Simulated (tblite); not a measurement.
**C5H12O3Si: geometry relaxation**

The run: geometry relaxation of C5H12O3Si. Method and program: GFN2-xTB geometry optimisation, gas phase (tblite 0.8.0).

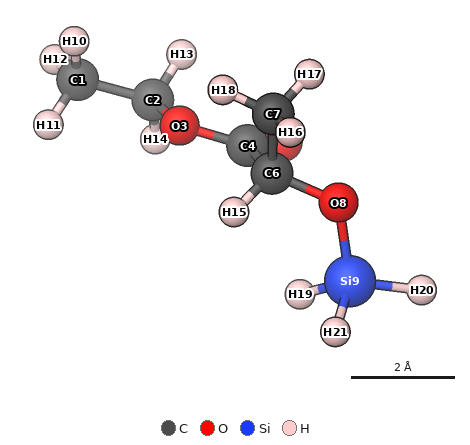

*The input geometry (ball-and-stick view, seen at a tilt; atoms are numbered from 1 in the order of the input).*

## Input file
```
{"job": {"kind": "relax", "xc": "GFN2-xTB", "basis": "xTB"}, "charge": 0, "multiplicity": 1}
C      3.410500     0.793200     0.284200
C      2.221900     0.541900    -0.647200
O      1.110200     0.161400     0.170400
C     -0.032000    -0.100100    -0.556100
O     -0.119300    -0.038100    -1.759100
C     -1.184100    -0.487300     0.407300
C     -0.852800    -1.825700     1.058500
O     -2.446100    -0.632800    -0.208800
Si    -3.323700     0.716400    -0.610300
H      3.630200    -0.099200     0.877300
H      3.161400     1.590900     0.996100
H      4.285600     1.081700    -0.283300
H      2.466900    -0.274400    -1.319700
H      1.996800     1.445900    -1.204900
H     -1.238900     0.289300     1.196900
H     -1.657100    -2.126800     1.759300
H     -0.767600    -2.614500     0.309200
H      0.085200    -1.798000     1.621700
H     -2.402500     1.825900    -0.953900
H     -4.248000     0.420300    -1.723600
H     -4.105500     1.147100     0.585400
```

The first line tells a small driver script what to run in tblite; the rest is the geometry in Å.

Run on 1 CPU thread, shared host.

Run as:
```bash
OMP_NUM_THREADS=1 python <driver script> task.json out
```

## The program's output
```
step      E/eV     max force
  0    -838.45381    1.894
  1    -838.55457    0.861
  2    -838.58743    0.990
  3    -838.60535    0.536
  4    -838.61788    0.347
  5    -838.63194    0.322
  6    -838.64163    0.348
  7    -838.65291    0.283
  8    -838.66068    0.215
  9    -838.66683    0.176
 10    -838.67142    0.166
 11    -838.67600    0.165
 12    -838.68043    0.134
 13    -838.68364    0.123
 14    -838.68548    0.096
 15    -838.68687    0.103
 16    -838.68839    0.090
 17    -838.68999    0.103
 18    -838.69138    0.079
 19    -838.69252    0.086
 20    -838.69362    0.079
 21    -838.69480    0.081
 22    -838.69600    0.076
 23    -838.69720    0.092
 24    -838.69850    0.097
 25    -838.70006    0.091
 26    -838.70190    0.113
 27    -838.70397    0.140
 28    -838.70621    0.129
 29    -838.70842    0.110
 30    -838.71017    0.089
 31    -838.71130    0.067
 32    -838.71204    0.066
 33    -838.71276    0.069
 34    -838.71372    0.072
 35    -838.71503    0.081
 36    -838.71665    0.108
 37    -838.71824    0.104
 38    -838.71958    0.086
 39    -838.72063    0.058
 40    -838.72135    0.057
 41    -838.72189    0.055
 42    -838.72244    0.075
 43    -838.72307    0.074
 44    -838.72401    0.054
 45    -838.72470    0.055
 46    -838.72567    0.059
 47    -838.72655    0.068
 48    -838.72768    0.070
 49    -838.72903    0.084
 50    -838.73037    0.073
 51    -838.73128    0.055
 52    -838.73178    0.054
 53    -838.73213    0.066
 54    -838.73254    0.050
 55    -838.73305    0.048
 56    -838.73326    0.041
 57    -838.73342    0.029
 58    -838.73360    0.029
 59    -838.73381    0.032
 60    -838.73398    0.034
 61    -838.73412    0.034
 62    -838.73428    0.030
 63    -838.73451    0.038
 64    -838.73483    0.050
 65    -838.73518    0.058
 66    -838.73548    0.045
 67    -838.73571    0.031
 68    -838.73595    0.040
 69    -838.73624    0.048
 70    -838.73663    0.057
 71    -838.73718    0.071
 72    -838.73798    0.091
 73    -838.73910    0.087
 74    -838.74040    0.083
 75    -838.74164    0.077
 76    -838.74185    0.133
 77    -838.74246    0.088
 78    -838.74332    0.042
 79    -838.74358    0.035
 80    -838.74405    0.056
 81    -838.74434    0.051
 82    -838.74482    0.043
 83    -838.74514    0.040
 84    -838.74543    0.039
 85    -838.74578    0.043
 86    -838.74615    0.042
 87    -838.74627    0.041
 88    -838.74655    0.046
 89    -838.74672    0.034
 90    -838.74695    0.027
 91    -838.74718    0.028
 92    -838.74742    0.035
 93    -838.74763    0.033
 94    -838.74783    0.035
 95    -838.74812    0.042
 96    -838.74837    0.059
 97    -838.74873    0.045
 98    -838.74898    0.033
 99    -838.74915    0.031
100    -838.74934    0.039
101    -838.74957    0.031
102    -838.74982    0.041
103    -838.75006    0.069
104    -838.75035    0.056
105    -838.75071    0.038
106    -838.75127    0.053
107    -838.75167    0.073
108    -838.75237    0.084
109    -838.75290    0.057
110    -838.75289    0.162
111    -838.75426    0.064
112    -838.75533    0.058
113    -838.75825    0.217
114    -838.76178    0.153
115    -838.76706    0.121
116    -838.77015    0.294
117    -838.77970    0.217
118    -838.78906    0.244
119    -838.79491    0.310
120    -838.80508    0.218
121    -838.81031    0.239
122    -838.81015    0.327
123    -838.81932    0.287
124    -838.82156    0.153
125    -838.82525    0.117
126    -838.82922    0.176
127    -838.83061    0.251
128    -838.83332    0.111
129    -838.83465    0.093
130    -838.83651    0.081
131    -838.83816    0.046
132    -838.83869    0.050
133    -838.83914    0.059
134    -838.83950    0.051
135    -838.83998    0.053
136    -838.84066    0.057
137    -838.84171    0.070
138    -838.84321    0.096
139    -838.84519    0.112
140    -838.84750    0.133
141    -838.84984    0.127
142    -838.85177    0.118
143    -838.85281    0.114
144    -838.85442    0.103
145    -838.85556    0.092
146    -838.85680    0.089
147    -838.85761    0.065
148    -838.85869    0.066
149    -838.85990    0.069
150    -838.86075    0.069
151    -838.86140    0.060
152    -838.86196    0.059
153    -838.86256    0.065
154    -838.86310    0.069
155    -838.86374    0.050
156    -838.86448    0.053
157    -838.86522    0.053
158    -838.86587    0.055
159    -838.86671    0.073
160    -838.86762    0.064
161    -838.86846    0.080
162    -838.86896    0.068
163    -838.86952    0.040
164    -838.86989    0.048
165    -838.87018    0.026
166    -838.87033    0.038
167    -838.87046    0.028
168    -838.87055    0.017
169    -838.87060    0.018
170    -838.87064    0.015
171    -838.87068    0.014
172    -838.87073    0.014
173    -838.87077    0.013
174    -838.87081    0.011
175    -838.87084    0.012
176    -838.87089    0.019
177    -838.87096    0.024
178    -838.87106    0.026
179    -838.87116    0.022
180    -838.87126    0.026
181    -838.87139    0.027
182    -838.87156    0.032
183    -838.87177    0.031
184    -838.87194    0.019
185    -838.87204    0.015
186    -838.87210    0.013
187    -838.87214    0.013
188    -838.87216    0.010
```

## Trajectory as extended XYZ (Å, eV, eV/Å), 5 of the 189 frames kept, from step=0 to step=188
```
21
Properties=species:S:1:pos:R:3:forces:R:3 step=0 energy=-838.45381
C     3.4105    0.7932    0.2842   -0.3580   0.0770   0.4860
C     2.2219    0.5419   -0.6472    0.6820  -0.0890   0.8780
O     1.1102    0.1614    0.1704   -1.3150  -0.1410  -1.3560
C    -0.0320   -0.1001   -0.5561    0.0170   0.0820   0.2670
O    -0.1193   -0.0381   -1.7591    0.2550   0.0270   1.1110
C    -1.1841   -0.4873    0.4073   -0.0390  -0.2060   0.1790
C    -0.8528   -1.8257    1.0585   -0.0060  -0.6530   0.5950
O    -2.4461   -0.6328   -0.2088    0.3150   1.1060  -0.3200
Si   -3.3237    0.7164   -0.6103   -0.0400  -0.0130   0.0120
H     3.6302   -0.0992    0.8773   -0.0220   0.1140  -0.2400
H     3.1614    1.5909    0.9961    0.0830  -0.1600  -0.2680
H     4.2856    1.0817   -0.2833    0.0340  -0.0110  -0.0730
H     2.4669   -0.2744   -1.3197   -0.0950  -0.1240  -0.3210
H     1.9968    1.4459   -1.2049   -0.2090   0.0840  -0.1950
H    -1.2389    0.2893    1.1969    0.1220  -0.1670  -0.2810
H    -1.6571   -2.1268    1.7593    0.3580   0.2990  -0.4250
H    -0.7676   -2.6145    0.3092   -0.0710   0.1660  -0.0480
H     0.0852   -1.7980    1.6217   -0.1750   0.1990  -0.1610
H    -2.4025    1.8259   -0.9539   -0.2100  -0.2430   0.0520
H    -4.2480    0.4203   -1.7236    0.4220  -0.1870   0.3620
H    -4.1055    1.1471    0.5854    0.2500  -0.1630  -0.2540
21
Properties=species:S:1:pos:R:3:forces:R:3 step=47 energy=-838.72655
C     3.4151    0.7778    0.2970    0.0040   0.0100   0.0250
C     2.2360    0.4861   -0.6135    0.0410   0.0060   0.0090
O     1.1242    0.0544    0.1834    0.0270   0.0250   0.0070
C    -0.0585    0.0189   -0.4294    0.0320   0.0000   0.0180
O    -0.2312    0.3327   -1.5752   -0.0680  -0.0010  -0.0010
C    -1.1572   -0.4557    0.5231    0.0080   0.0050   0.0140
C    -0.8546   -1.8742    1.0082   -0.0080  -0.0320   0.0150
O    -2.3854   -0.4487   -0.1125    0.0000  -0.0410  -0.0090
Si   -3.3134    0.7595   -0.6687    0.0170  -0.0070  -0.0150
H     3.6811   -0.1059    0.8708   -0.0190  -0.0170  -0.0260
H     3.1742    1.5774    0.9919   -0.0470   0.0030  -0.0010
H     4.2702    1.0830   -0.3000   -0.0230  -0.0240  -0.0180
H     2.4760   -0.3061   -1.3305    0.0100  -0.0250   0.0040
H     1.9387    1.3741   -1.1814   -0.0100   0.0140   0.0190
H    -1.1567    0.2350    1.3797   -0.0060   0.0220   0.0310
H    -1.6279   -2.1946    1.7006   -0.0460   0.0290   0.0110
H    -0.8588   -2.5496    0.1572    0.0400  -0.0290  -0.0200
H     0.1078   -1.9120    1.5088    0.0350   0.0300  -0.0390
H    -2.5689    1.8142   -1.3483   -0.0200   0.0120  -0.0200
H    -4.1888   -0.0301   -1.5198   -0.0150   0.0350   0.0120
H    -4.0309    1.3808    0.4582    0.0480  -0.0180  -0.0150
21
Properties=species:S:1:pos:R:3:forces:R:3 step=94 energy=-838.74783
C     3.3838    0.7458    0.3689   -0.0080  -0.0070  -0.0030
C     2.2433    0.4831   -0.5964    0.0060   0.0140  -0.0270
O     1.1245   -0.0306    0.1374    0.0190   0.0290  -0.0060
C    -0.0776    0.0994   -0.4189    0.0030   0.0060   0.0010
O    -0.2842    0.6166   -1.4833    0.0110  -0.0060   0.0230
C    -1.1637   -0.4647    0.4942    0.0020  -0.0070   0.0100
C    -0.8023   -1.8775    0.9520    0.0010  -0.0040  -0.0110
O    -2.3929   -0.4852   -0.1403    0.0030   0.0030   0.0050
Si   -3.3110    0.7291   -0.7088    0.0050   0.0120   0.0090
H     3.6449   -0.1696    0.8926    0.0120   0.0040   0.0140
H     3.0953    1.4971    1.0990    0.0070  -0.0080   0.0060
H     4.2500    1.1000   -0.1833   -0.0130  -0.0030   0.0170
H     2.5319   -0.2584   -1.3492   -0.0160  -0.0020  -0.0090
H     1.9353    1.3987   -1.1108   -0.0100   0.0050  -0.0230
H    -1.2007    0.2061    1.3696   -0.0200   0.0010   0.0030
H    -1.5795   -2.2530    1.6125    0.0030   0.0070  -0.0100
H    -0.7363   -2.5293    0.0845   -0.0030  -0.0280   0.0100
H     0.1495   -1.8675    1.4744   -0.0100  -0.0110  -0.0020
H    -2.8113    1.4061   -1.8983    0.0100  -0.0070   0.0190
H    -4.5153   -0.0497   -0.9603    0.0000  -0.0010   0.0090
H    -3.4926    1.7207    0.3642    0.0010   0.0010  -0.0330
21
Properties=species:S:1:pos:R:3:forces:R:3 step=141 energy=-838.84984
C     3.3401    0.7911    0.3132    0.0320   0.0120   0.0180
C     2.1365    0.5695   -0.5802    0.0360   0.0050   0.0060
O     1.1016   -0.0301    0.2086   -0.0270  -0.0080  -0.0190
C    -0.1486    0.2353   -0.1334   -0.0140  -0.0120  -0.0780
O    -0.4685    0.9418   -1.0557   -0.0580  -0.0780   0.0810
C    -1.1421   -0.4537    0.7885    0.0000   0.0480  -0.0240
C    -0.8827   -1.9646    0.8157   -0.0010   0.0620   0.0220
O    -2.4427   -0.1959    0.4165   -0.0040   0.0400  -0.0030
Si   -3.0606    0.6520   -0.8345   -0.0690  -0.0080   0.0280
H     3.6659   -0.1561    0.7357    0.0280   0.0240  -0.0150
H     3.0829    1.4627    1.1281    0.0210   0.0130  -0.0050
H     4.1471    1.2258   -0.2683    0.0320  -0.0040   0.0220
H     2.3779   -0.1078   -1.4047   -0.0040  -0.0530  -0.0150
H     1.7607    1.5054   -1.0030    0.0030   0.0510   0.0140
H    -0.9656   -0.0287    1.7939   -0.0670  -0.0850  -0.0230
H    -1.6206   -2.4354    1.4586   -0.0210  -0.0130   0.0000
H    -0.9827   -2.3731   -0.1874   -0.0040   0.0150   0.0110
H     0.1120   -2.1667    1.1985    0.0460  -0.0150  -0.0140
H    -2.7115    0.1351   -2.1566    0.0160   0.0250   0.0290
H    -4.4561    0.3190   -0.5389    0.0330   0.0040   0.0120
H    -2.8517    2.0915   -0.6951    0.0240  -0.0240  -0.0470
21
Properties=species:S:1:pos:R:3:forces:R:3 step=188 energy=-838.87216
C     3.4077    0.8327    0.3143    0.0010  -0.0020  -0.0020
C     2.1513    0.6568   -0.5168   -0.0010   0.0020   0.0020
O     1.1212    0.1170    0.3250    0.0000   0.0030  -0.0010
C    -0.1236    0.2077   -0.1180    0.0030   0.0000   0.0040
O    -0.4432    0.7124   -1.1631   -0.0010  -0.0030   0.0020
C    -1.1173   -0.4263    0.8407    0.0020   0.0010  -0.0010
C    -0.9955   -1.9505    0.7093    0.0020   0.0000  -0.0010
O    -2.4038   -0.0075    0.5805   -0.0050   0.0020  -0.0030
Si   -3.0675    0.5750   -0.7930    0.0010  -0.0060   0.0080
H     3.7239   -0.1224    0.7242   -0.0040  -0.0020   0.0040
H     3.2211    1.5196    1.1354    0.0030  -0.0060   0.0000
H     4.2023    1.2323   -0.3089   -0.0010   0.0010  -0.0020
H     2.3173   -0.0373   -1.3480    0.0010   0.0040   0.0030
H     1.8048    1.6107   -0.9274   -0.0070  -0.0020  -0.0060
H    -0.8533   -0.1248    1.8647    0.0020   0.0000   0.0020
H    -1.7120   -2.4242    1.3750   -0.0050   0.0050   0.0020
H    -1.2246   -2.2435   -0.3127    0.0050   0.0000  -0.0010
H     0.0092   -2.2726    0.9686    0.0010   0.0020  -0.0040
H    -2.8479   -0.2808   -1.9564    0.0000   0.0000  -0.0050
H    -4.4501    0.4745   -0.3280    0.0010   0.0000   0.0000
H    -2.7288    1.9682   -1.0657    0.0010   0.0010   0.0000
```

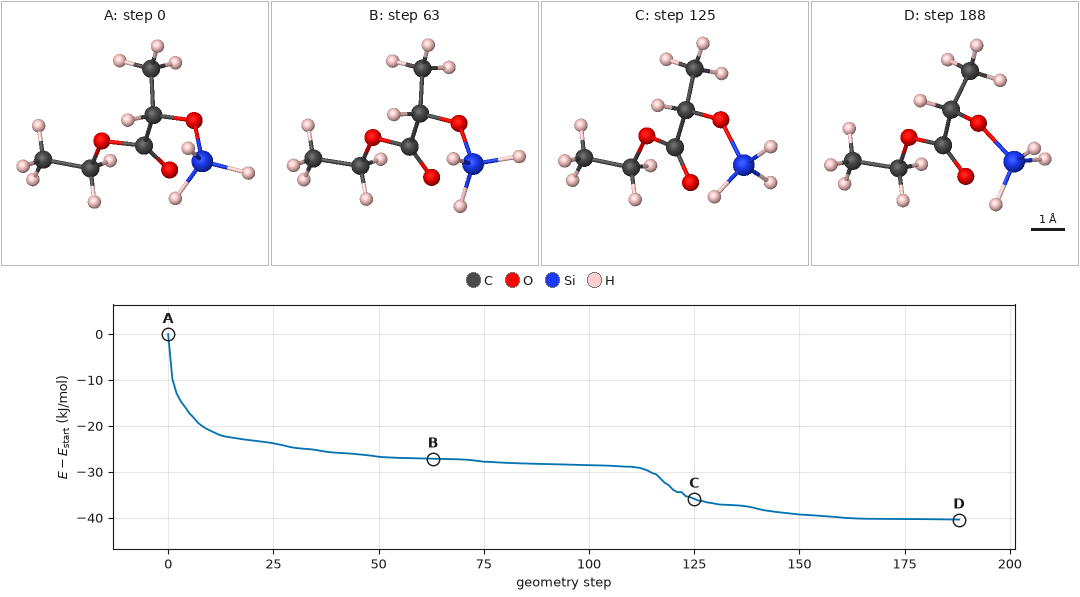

*Frames of the relaxation (ball-and-stick view, seen at a tilt) above the curves, on which the letters mark them (steps are counted from 0).*

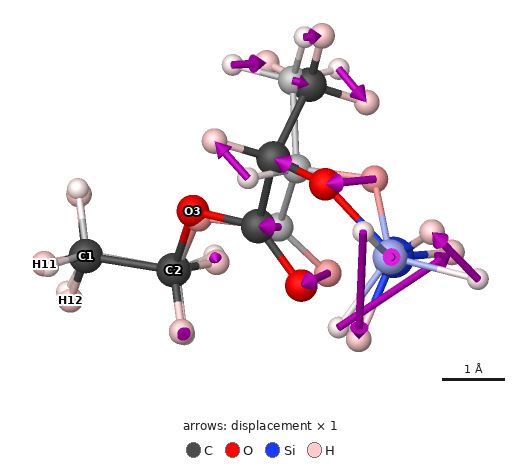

*Start (faint) and end (solid) with the displacements as pink arrows, at true length (ball-and-stick view, seen at a tilt). The two geometries are laid on each other by the best rigid fit.*

After 188 geometry steps the energy has fallen by 40.4 kJ/mol. The largest force component goes from 1.4 to 0.008 eV/Å. The atom that moves furthest after the best rigid fit is H19 (2.47 Å). Largest moves by element: H 2.47 Å, O 1.03 Å, C 0.53 Å, Si 0.40 Å. Distances before and after: O3–C4 1.379 → 1.324 Å, C6–O8 1.412 → 1.378 Å, Si9–H21 1.492 → 1.459 Å, C4–C6 1.551 → 1.519 Å. Among the angles that change: O8–Si9–H20 110.5° → 95.3°, C6–O8–Si9 119.6° → 130.3°, O8–Si9–H21 108.5° → 113.8°. (Atoms are counted from 1 in the order of the input.)

## Key numbers

| quantity | value |
| --- | --- |
| outcome | converged |
| total energy | −838.8722 eV |
| wall time | 1.8 s |
| peak memory | 0.18 GiB |

Hardware used: one thread of Intel Xeon Platinum 8375C. The machine was shared with other jobs.
